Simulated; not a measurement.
**UHF/3-21G run of CN (SMILES [C]#N)**

What is the electronic atomisation energy of CN at UHF/3-21G? 

The calculation is run with an electronic-structure code.

28 further runs of the same task are left out: 28 set aside as unsound or not needed.

## 1. The molecule

CN has 2 atoms, charge 0, and is taken as a doublet. SMILES: `[C]#N`. The shape is that of a PBE0-D4/def2-TZVP optimisation.

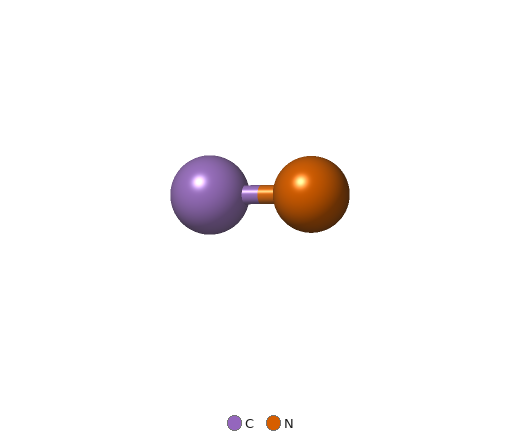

The structure, seen from a chosen angle (carbon purple, nitrogen orange).

## 2. A single-point energy at UHF/3-21G

in.yaml

```yaml
crystal:
  periodic: [false, false, false]
  atoms:
    - {symbol: C, position_ang: [0.495600, -0.160400, 0.255200]}
    - {symbol: "N", position_ang: [-0.495600, 0.160400, -0.255200]}
basis:
  gaussian:
    orbitals: 3-21G.json
magnetization:
  spin_polarized: true
  initial_magnetization: 1
hamiltonian:
  xc: hf
accuracy: high
output:
  orbitals: {seedname: orbitals}
```

The basis set 3-21G is read from a file made from the Basis Set Exchange's data (not shown).

The run is started by

```
$ dft run in.yaml --threads 1 --pin off --max-ram 3480MiB --events-out events.jsonl --progress --plain --runs-dir runs
```

Standard output:

```text
Warning: RAYON_NUM_THREADS=1 ignored (pool sized by the plan → 1); use --threads N
Functional definition: HF
  name "HF"
  exchange = exact_x
  correlation = 0
394 factors; integrals over basis functions are off by at most 3.9e-9 eV
mean field evaluation 1: about -2492.9016 eV, gradient 1.5e1 eV
mean field evaluation 2: about -2492.9083 eV, gradient 1.5e1 eV
mean field evaluation 4: about -2494.0446 eV, gradient 2.2e0 eV
mean field evaluation 8: about -2493.8349 eV, gradient 1.1e0 eV
mean field evaluation 16: about -2494.8530 eV, gradient 6.5e-3 eV
mean field evaluation 32: about -2475.2288 eV, gradient 2.2e1 eV
mean field -2494.85298805 eV, -91.6841562386 hartree, gradient 2.9e-8 eV, S^2 1.175153; 0 other end points of the search recorded, 0 dependent functions left out
reference -2494.85298805 eV, -91.6841562386 hartree; 7, 6 occupied and 11, 12 virtual orbitals, 394 factors
Total energy: -2494.85298805 eV, -91.6841562386 hartree
```

Run time: 0.18 s. Hardware: 1 thread of Arm Neoverse V1, shared host.

## 3. The C atom

molecule.yaml

```yaml
crystal:
  periodic: [false, false, false]
  atoms:
    - {symbol: C, position_ang: [0.000000, 0.000000, 0.000000]}
basis:
  gaussian: {orbitals: 3-21G.json}
magnetization: {spin_polarized: true, initial_magnetization: 2}
hamiltonian: {xc: hf}
accuracy: high
```

The basis set 3-21G is read from a file made from the Basis Set Exchange's data (not shown).

Run the same way, it converges to -37.48107 Eh (log not shown).

## 4. The N atom

job.yaml

```yaml
basis:
  gaussian:
    orbitals: 3-21G.json
crystal:
  periodic: [false, false, false]
  atoms:
    - {symbol: "N", position_ang: [0.000000, 0.000000, 0.000000]}
magnetization:
  spin_polarized: true
  initial_magnetization: 3
hamiltonian:
  xc: hf
accuracy: high
```

The basis set 3-21G is read from a file made from the Basis Set Exchange's data (not shown).

Run the same way, it converges to -54.10539 Eh (log not shown).

## 5. Results

At UHF/3-21G:

| quantity | value |
| --- | --- |
| molecule: total energy | -91.68416 Eh |
| molecule: HOMO energy (highest over α and β) | -14.38 eV |
| molecule: LUMO energy (lowest over α and β) | 0.10 eV |
| molecule: ⟨S²⟩ | 1.175 |
| C atom: total energy | -37.48107 Eh |
| C atom: ⟨S²⟩ | 2.001 |
| N atom: total energy | -54.10539 Eh |
| N atom: ⟨S²⟩ | 3.752 |
| electronic atomisation energy | 2.658 eV |

What this shows: Taking the molecule apart into free atoms costs 2.66 eV (61 kcal/mol), before zero-point energy and without spin-orbit coupling. Hartree–Fock lacks the correlation of the bonding pairs, which as a rule makes this value much too low; in minimal bases other errors can mask that. The basis has no polarisation functions, which makes bonds too weak. ⟨S²⟩ (molecule) is 1.18 where a pure doublet has 0.75: the reference is spin-contaminated.
